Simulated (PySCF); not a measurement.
```yaml
atoms:
  - { symbol: Zn, position_ang: [0.0000, 0.0000, -0.7280] }
  - { symbol: Cl, position_ang: [0.0000, 0.0000, 1.3310] }
```

Level of theory: PBE0/def2-TZVPPD, non-relativistic Hamiltonian with scalar-relativistic core potentials where named, at a bond length of 2.059 Å in PySCF 2.14.0.

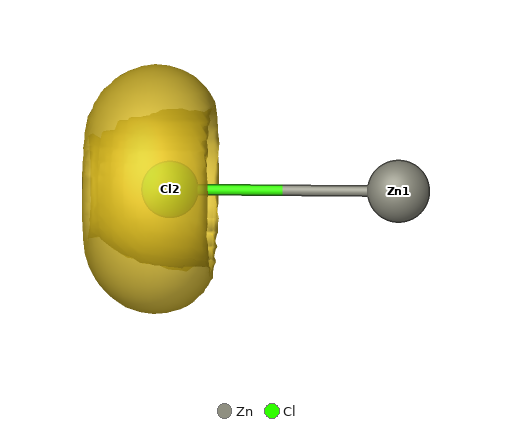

ZnCl (charge +1). Isosurface of the ELF at 0.85 (yellow), seen from one side. Only the valence region is drawn (cores and ρ < 0.01 e/Å³ removed).

**Identify the bonds, lone pairs and shells in this picture.**

The surface consists of one region wrapped around Cl (its valence shell).

Values along some short contacts:
Zn–Cl (2.06 Å): the ELF peaks at about 0.75 in the valence shell of Cl, 0.8 Å from its nucleus, and is about 0.45 at the midpoint.
